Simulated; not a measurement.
**Geometry relaxation, with input and output: SiH2 (charge +1)**

The run: geometry relaxation of SiH2, charge +1, multiplicity 2. Method and program: wB97X-V/def2-SVP, UKS.

The geometry comes from this level: PBE0-D4/def2-TZVP. Figures and captions count atoms from 1; the log counts them from 0 in places.

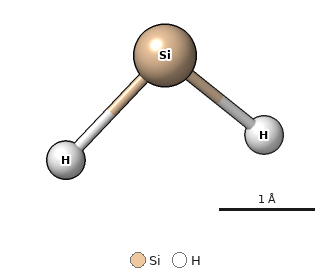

Figure 1. The input geometry (ball-and-stick view, seen at a tilt). Bond lengths as drawn: H–Si 1.53 Å.

**Input file**
```yaml
crystal:
  periodic: [false, false, false]
  atoms:
    - {symbol: Si, position_ang: [-0.491200, 0.468600, -0.213600]}
    - {symbol: H, position_ang: [0.840300, 0.578600, 0.522500]}
    - {symbol: H, position_ang: [-0.349100, -1.047200, -0.308900]}
basis:
  gaussian: {orbitals: def2-SVP}
total_charge: 1
magnetization: {spin_polarized: true, initial_magnetization: 1}
hamiltonian: {xc: {name: wB97X-V}}
relax: {}
```

Hardware: 1 thread of Arm Neoverse V2, 24 GiB of memory available, shared host.

Launch command:
```bash
dft run molecule.yaml --threads 1 --pin off --max-ram 3480MiB --events-out events.jsonl --progress --plain --runs-dir runs
```

**The program's output**
```
The last accepted step is kept in runs//last_step.txt (removed where the run ends without a failure and the disk answers)
Functional definition: wB97X-V
  name "wB97X-V"
  parameter omega = 0.3/bohr
  parameter cx = 0.167
  parameter cx1 = 0.603
  parameter cx2 = 1.194
  parameter css0 = 0.556
  parameter css1 = -0.257
  parameter cos0 = 1.219
  parameter cos1 = -1.850
  parameter b = 6.0
  parameter c = 0.01
  exchange = spin_sum(e_x_unif_sr(omega)*poly(b97_u_x, 1 - cx, cx1, cx2)) + cx*exact_x_sr(omega) + exact_x_lr(omega)
  correlation = spin_sum(e_c_pw_same_spin*poly(b97_u_same, css0, css1))
      + integral(e_c_pw_opposite_spin*poly(b97_u_opposite, cos0, cos1)) + vv10(b, c)
281 factors; integrals over basis functions are off by at most 2.1e-4 eV
129 factors; integrals over basis functions are off by at most 1.3e-6 eV
mean field evaluation 1: about -7894.0146 eV, gradient 6.7e0 eV
mean field evaluation 2: about -7894.4453 eV, gradient 1.7e0 eV
mean field evaluation 4: about -7894.4741 eV, gradient 1.1e-1 eV
mean field evaluation 8: about -7894.4758 eV, gradient 3.7e-3 eV
mean field -7894.47582349 eV, -290.1166354455 hartree, gradient 8.3e-5 eV, S^2 0.752805; 0 other end points of the search recorded, 0 dependent functions left out
the calculation of the forces begins
reference -7894.47582287 eV, -290.1166354226 hartree; 8, 7 occupied and 20, 21 virtual orbitals, 281 factors
relax step   1: F+E_penalty+E_count = -7894.47582349 eV  Δ(F+E_penalty+E_count) = +0.000e0 eV  max|allowed force component| = 1.528e0 eV/Å  Δτ_max = 0.0000 Å  (25 SCF iters, accepted)
these checks for a lower state are left out or cut short: starts, cluster_reference, orbital_swaps, neighbouring_geometries, increment
281 factors; integrals over basis functions are off by at most 2.0e-4 eV
129 factors; integrals over basis functions are off by at most 1.2e-6 eV
mean field evaluation 16: about -7894.8970 eV, gradient 5.4e-2 eV
mean field -7894.89707310 eV, -290.1321160830 hartree, gradient 2.3e-5 eV, S^2 0.752114; 0 other end points of the search recorded, 0 dependent functions left out
the calculation of the forces begins
reference -7894.89707256 eV, -290.1321160630 hartree; 8, 7 occupied and 20, 21 virtual orbitals, 281 factors
relax step   2: F+E_penalty+E_count = -7894.89707310 eV  Δ(F+E_penalty+E_count) = -4.212e-1 eV  max|allowed force component| = 6.540e-1 eV/Å  Δτ_max = 0.1932 Å  (25 SCF iters, accepted)
these checks for a lower state are left out or cut short: starts, cluster_reference, orbital_swaps, neighbouring_geometries, increment
281 factors; integrals over basis functions are off by at most 1.8e-4 eV
129 factors; integrals over basis functions are off by at most 1.2e-6 eV
mean field -7894.93125183 eV, -290.1333721283 hartree, gradient 1.1e-5 eV, S^2 0.751760; 0 other end points of the search recorded, 0 dependent functions left out
the calculation of the forces begins
reference -7894.93125134 eV, -290.1333721100 hartree; 8, 7 occupied and 20, 21 virtual orbitals, 281 factors
relax step   3: F+E_penalty+E_count = -7894.93125183 eV  Δ(F+E_penalty+E_count) = -3.418e-2 eV  max|allowed force component| = 2.524e-1 eV/Å  Δτ_max = 0.0667 Å  (25 SCF iters, accepted)
these checks for a lower state are left out or cut short: starts, cluster_reference, orbital_swaps, neighbouring_geometries, increment
281 factors; integrals over basis functions are off by at most 1.7e-4 eV
129 factors; integrals over basis functions are off by at most 1.1e-6 eV
mean field -7894.93587900 eV, -290.1335421734 hartree, gradient 1.0e-5 eV, S^2 0.751682; 0 other end points of the search recorded, 0 dependent functions left out
the calculation of the forces begins
reference -7894.93587851 eV, -290.1335421554 hartree; 8, 7 occupied and 20, 21 virtual orbitals, 281 factors
relax step   4: F+E_penalty+E_count = -7894.93587900 eV  Δ(F+E_penalty+E_count) = -4.627e-3 eV  max|allowed force component| = 3.066e-2 eV/Å  Δτ_max = 0.0169 Å  (24 SCF iters, accepted)
these checks for a lower state are left out or cut short: starts, cluster_reference, orbital_swaps, neighbouring_geometries, increment
281 factors; integrals over basis functions are off by at most 1.7e-4 eV
129 factors; integrals over basis functions are off by at most 1.1e-6 eV
mean field evaluation 32: about -7894.9346 eV, gradient 6.1e-2 eV
mean field -7894.93596393 eV, -290.1335452945 hartree, gradient 1.8e-5 eV, S^2 0.751674; 0 other end points of the search recorded, 0 dependent functions left out
the calculation of the forces begins
reference -7894.93596344 eV, -290.1335452765 hartree; 8, 7 occupied and 20, 21 virtual orbitals, 281 factors
relax step   5: F+E_penalty+E_count = -7894.93596393 eV  Δ(F+E_penalty+E_count) = -8.493e-5 eV  max|allowed force component| = 8.865e-4 eV/Å  Δτ_max = 0.0030 Å  (20 SCF iters, accepted)
```

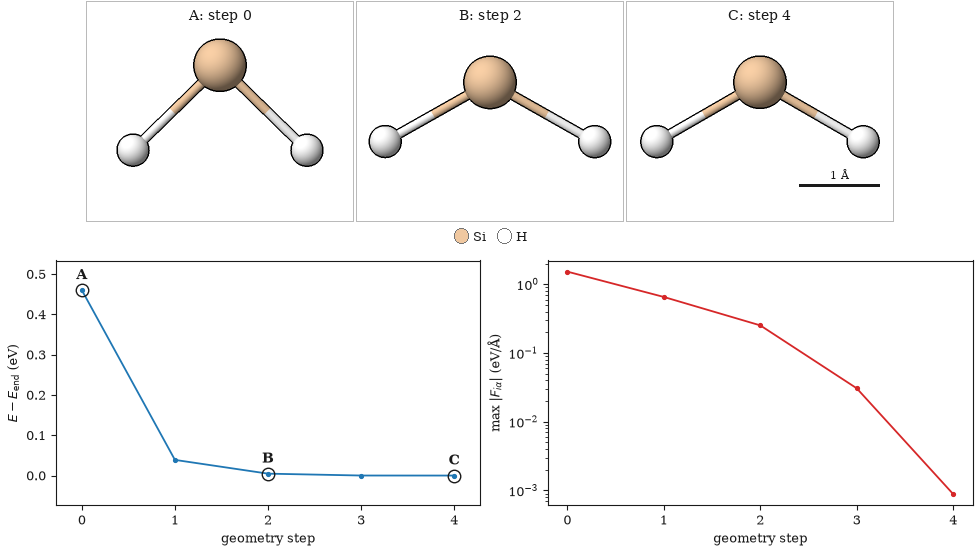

Figure 2. Frames of the relaxation (ball-and-stick view, seen on its broad side) above the curves, on which the letters mark them (the first geometry is step 0 here and step 1 in the log).

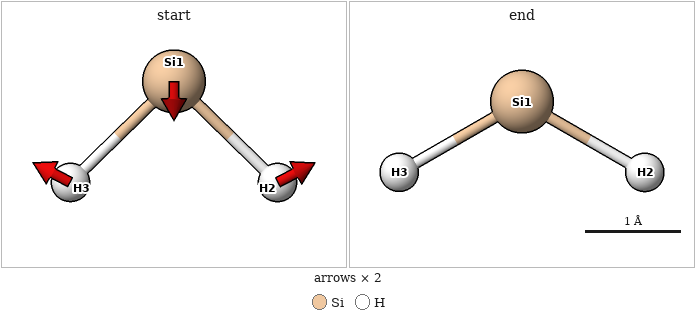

Figure 3. Before (left) and after (right) the relaxation, at one scale (ball-and-stick view, seen on its broad side). The red arrows give the displacements, magnified 2 times. The largest moves after the best rigid fit, 0.23 Å, are those of H2 and H3. By element the largest moves are H 0.23 Å, Si 0.21 Å. Distances before and after: Si1–H2 1.525 → 1.493 Å. Among the angles that change: H2–Si1–H3 91.2° → 120.0°. The energy falls by 0.460 eV in 4 geometry steps. The largest force component goes from 1.5 to 0.00089 eV/Å. (Atoms are counted from 1 in the order of the input.)

```
281 factors; integrals over basis functions are off by at most 1.7e-4 eV
129 factors; integrals over basis functions are off by at most 1.1e-6 eV
mean field -7894.93596393 eV, -290.1335452945 hartree, gradient 1.8e-5 eV, S^2 0.751674; 1 other end points of the search recorded, 0 dependent functions left out
the calculation of the forces begins
reference -7894.93596344 eV, -290.1335452765 hartree; 8, 7 occupied and 20, 21 virtual orbitals, 281 factors
Total energy: -7894.93596344 eV, -290.1335452765 hartree
Atom 0 at    -0.343737     0.327912    -0.149476 Å, force    -0.000886     0.000846    -0.000385 eV/Å
Atom 1 at     0.877387     0.800415     0.567900 Å, force     0.000536    -0.000297     0.000257 eV/Å
Atom 2 at    -0.533649    -1.128327    -0.418424 Å, force     0.000351    -0.000549     0.000128 eV/Å
Dipole moment:     0.006112    -0.005831     0.002658 e Å
```

**Trajectory as extended XYZ (Å, eV, eV/Å), 5 frames, from step=1 to step=5**
```
3
Properties=species:S:1:pos:R:3:forces:R:3 step=1 energy=-7894.47582
Si   -0.4912    0.4686   -0.2136    1.5277  -1.4579   0.6643
H     0.8403    0.5786    0.5225   -0.4080   1.2151  -0.0834
H    -0.3491   -1.0472   -0.3089   -1.1197   0.2427  -0.5809
3
Properties=species:S:1:pos:R:3:forces:R:3 step=2 energy=-7894.89707
Si   -0.3880    0.3702   -0.1687    0.6540  -0.6239   0.2844
H     0.8859    0.7607    0.5680   -0.4567   0.1347  -0.2329
H    -0.4979   -1.1309   -0.3993   -0.1973   0.4893  -0.0515
3
Properties=species:S:1:pos:R:3:forces:R:3 step=3 energy=-7894.93125
Si   -0.3420    0.3263   -0.1487    0.1327  -0.1266   0.0577
H     0.8874    0.8160    0.5751   -0.2047  -0.1258  -0.1255
H    -0.5453   -1.1423   -0.4264    0.0720   0.2524   0.0678
3
Properties=species:S:1:pos:R:3:forces:R:3 step=4 energy=-7894.93588
Si   -0.3431    0.3273   -0.1492    0.0126  -0.0120   0.0055
H     0.8787    0.8029    0.5689   -0.0243  -0.0187  -0.0153
H    -0.5356   -1.1302   -0.4197    0.0118   0.0307   0.0099
3
Properties=species:S:1:pos:R:3:forces:R:3 step=5 energy=-7894.93596
Si   -0.3437    0.3279   -0.1495   -0.0009   0.0008  -0.0004
H     0.8774    0.8004    0.5679    0.0005  -0.0003   0.0003
H    -0.5336   -1.1283   -0.4184    0.0004  -0.0005   0.0001
```

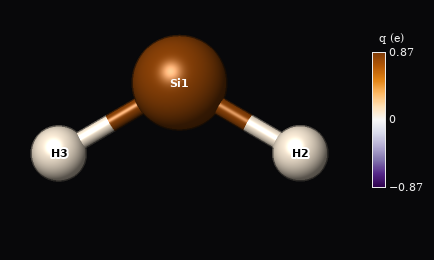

Figure 4. Mulliken charges, as the colour of each atom (ball-and-stick view, seen at a tilt; atoms are numbered from 1 in the order of the input). By element: Si +0.83 and H +0.09 e.

**Results in brief**

```json
{"quantity": "outcome", "value": "converged"}
{"quantity": "total energy", "value": "−290.133545 hartree"}
{"quantity": "basis functions", "value": "28"}
{"quantity": "largest force", "value": "0.001 eV/Å"}
{"quantity": "⟨S²⟩", "value": "0.752"}
{"quantity": "SCF solution under orbital rotations", "value": "stable"}
{"quantity": "wall time", "value": "8.7 s"}
{"quantity": "peak memory", "value": "0.12 GiB"}
```
